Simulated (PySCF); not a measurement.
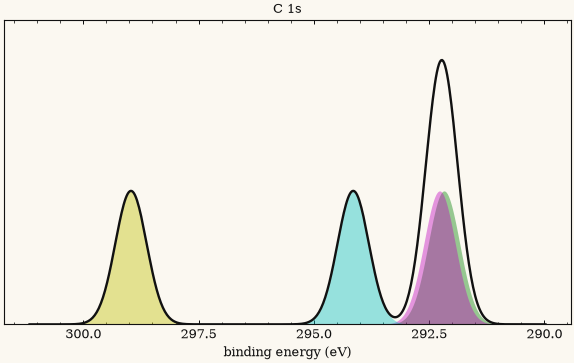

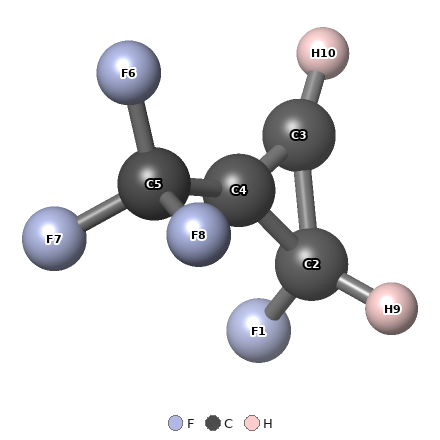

Simulated XPS of C₄H₂F₄, SMILES F[C@H]1C=C1C(F)(F)F. Vertical core-electron binding energies by ΔSCF (SCAN, pcX-1 on the ionised atom, pcseg-1 elsewhere, spin-free X2C; PySCF, at a PBE0-D3(BJ)/def2-SVP geometry (no frequency check)), gas phase, against the vacuum level. One atom of each kind was ionised; within a panel, areas follow the number of like atoms, Gaussians of 0.8 eV full width. Only the regions named are shown. Lines closer than the width merge in the curve.

**Assign the components.**

| level | atoms | binding energy (eV) |
| --- | --- | --- |
| C 1s | C5 | 299.0 |
| C 1s | C2 | 294.1 |
| C 1s | C4 | 292.3 |
| C 1s | C3 | 292.2 |

**How large is the chemical shift across the C 1s region?**

6.8 eV, from C3 at 292.2 eV to C5 at 299.0 eV.

Timing: the PySCF run behind this (10 atoms in its input) took 27 s of wall time on one thread of Arm Neoverse V2, with a peak memory of 0.57 GiB. The host was shared, so the time is rough.
